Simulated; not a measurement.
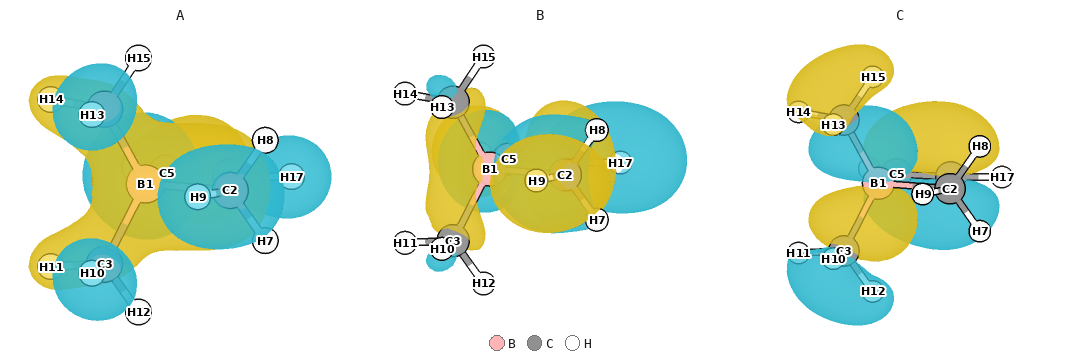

*C5H11B. Three frontier orbitals at ±0.08 Å⁻³ᐟ² (yellow and cyan are the two phases), in no order.*

A transition-state structure; geometry: PBE0-D4/def2-TZVP.

Method: RKS PBE0-D4/def2-TZVPP.

Input file:

```
crystal:
  periodic: [false, false, false]
  atoms:
    - {symbol: B, position_ang: [-0.194588, 0.120924, -0.144389]}
    - {symbol: C, position_ang: [1.054306, -0.773111, 0.751704]}
    - {symbol: C, position_ang: [0.238834, -0.020748, -1.685520]}
    - {symbol: C, position_ang: [-1.579874, -0.542755, 0.328390]}
    - {symbol: C, position_ang: [-0.151156, 1.710792, 0.306932]}
    - {symbol: C, position_ang: [0.764534, 1.230434, 1.009348]}
    - {symbol: H, position_ang: [2.103768, -0.592097, 0.517997]}
    - {symbol: H, position_ang: [0.925286, -0.930396, 1.822854]}
    - {symbol: H, position_ang: [0.767404, -1.702318, 0.251657]}
    - {symbol: H, position_ang: [0.254191, -1.073915, -1.990557]}
    - {symbol: H, position_ang: [-0.471461, 0.491488, -2.342724]}
    - {symbol: H, position_ang: [1.230199, 0.393366, -1.895404]}
    - {symbol: H, position_ang: [-1.608356, -1.608693, 0.072688]}
    - {symbol: H, position_ang: [-2.432589, -0.071803, -0.171508]}
    - {symbol: H, position_ang: [-1.751990, -0.461957, 1.406430]}
    - {symbol: H, position_ang: [-0.706862, 2.586541, 0.032089]}
    - {symbol: H, position_ang: [1.558554, 1.244348, 1.730014]}
basis:
  gaussian: {orbitals: def2-TZVPP}
hamiltonian: {xc: pbe0, dispersion: d4}
output: {orbitals: {seedname: orbitals}}
```

Launched as:

```sh
dft run in.yaml --threads 4 --pin off --events-out ev --progress --plain --max-ram 46080MiB --backend cuda --devices 0, --max-vram 37GiB
```

> Order the three orbitals by energy and name them.

A is the HOMO−1 (−7.83 eV). It lies mainly on C5 (about 25 %), C2 (about 15 %), B1 (about 15 %) and C6 (about 10 %). C is the HOMO (−7.48 eV). Its weight (Hirshfeld) is mainly on C4 (about 20 %), C3 (about 20 %), C6 (about 20 %), B1 (about 15 %) and C5 (about 10 %). B is the LUMO (−0.25 eV). Its weight (Hirshfeld) is mainly on C6 (about 35 %), C2 (about 15 %), C5 (about 10 %), H17 (about 10 %), B1 (about 10 %) and H9 (about 5 %).

> What is the HOMO–LUMO gap?

7.23 eV between the orbital energies.

Run time: the PBE0-D4/def2-TZVPP run behind this (17 atoms in its input) took 2 s of wall time on one NVIDIA H100 GPU, with 4 threads of AMD EPYC 7R13. The host and GPU were shared with other jobs. The program was a development build.
